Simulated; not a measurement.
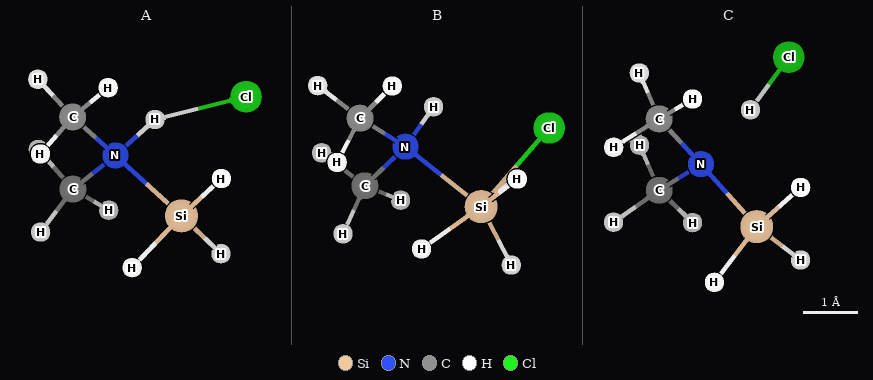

Three geometries of C2H10ClNSi: a saddle point and the two minima that it joins, in shuffled order. The picture is a ball-and-stick view, seen from a free direction. Sticks join atoms that are closer than about 1.2 times the sum of their covalent radii (a little more with hydrogen).

Stationary points at PBE0-D4/def2-TZVP, single-point energies with CCSD(T)/CBS, PBE0-D4, PBE-QIDH, PBE-D4 (def2-TZVPP where no basis is named). The energies are electronic, without zero-point or thermal terms, and both ends are the minima reached downhill from the saddle, with any fragments still in contact. CCSD(T)/CBS stands for a frozen-core estimate: MP2 correlation extrapolated from def2-TZVPP and def2-QZVPP, CCSD(T) minus MP2 from the smaller set.

Identify the saddle point and describe the reaction.

Answer. Frame A is the saddle point. Counted by bonded pieces, C holds C₂H₉NSi + HCl and B holds C₂H₁₀ClNSi. From C over the saddle to B, bonds form: Cl–Si (3.88 → 2.96 → 2.36 Å), H–N (1.54 → 1.10 → 1.02 Å). A bond breaks: Cl–H (1.39 → 1.79 → 2.22 Å). The saddle has one imaginary mode, 78i cm⁻¹. With CCSD(T)/CBS the barrier is 0.03 eV from C and 0.07 eV from B, and B lies 0.04 eV below C.

| level | barrier from C (eV) | barrier from B (eV) | B less C (eV) |
| --- | --- | --- | --- |
| CCSD(T)/CBS | 0.03 | 0.07 | −0.04 |
| PBE0-D4 | 0.07 | 0.09 | −0.03 |
| PBE-QIDH | 0.06 | 0.10 | −0.04 |
| PBE-D4 | 0.10 | 0.07 | 0.02 |

Against CCSD(T)/CBS, PBE-QIDH comes closest on the barrier from C (+0.03 eV) and PBE-D4 misses most (+0.07 eV).

Timing: 12 of the runs behind this (inputs of 15 atoms) took 3.8 s to 6.1 min of wall time each (median 10 s), on 8 threads of Intel Xeon at 2.5 GHz. Of these: PBE-D4/def2-TZVPP (3 runs), 3.8 to 6.5 s each; PBE0-D4/def2-TZVPP (3 runs), 7 to 8.5 s each; PBE0-D4/def2-TZVP vibrational analysis (3 runs), 5.8 to 6.1 min each. Launch command: `dft run in.yaml --threads 8 --pin off --events-out ev --progress --plain --max-ram 19148MiB`. This isn't a like-for-like benchmark. The hosts were shared, and the program was a development build.
